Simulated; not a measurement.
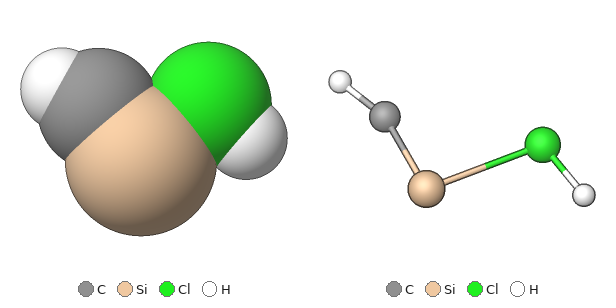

Two views of one molecule.

The species has charge +1 and is a spin singlet. The computed structure is the end point of a PBE0-D4/def2-TZVP optimisation. No frequency run is at hand to confirm it as a minimum.

Which formula does it have?

Answer. CH2ClSi(+), 5 atoms: 1 carbon, 2 hydrogen, 1 chlorine and 1 silicon.

Give the symmetry (Schoenflies symbol).

Answer. Cs.

Cost: the PBE0-D4/def2-TZVP run behind this (5 atoms in its input) needed 16 s of wall time on 2 threads of Arm Neoverse V1. The host was shared, so the time is rough. The program was a development build.
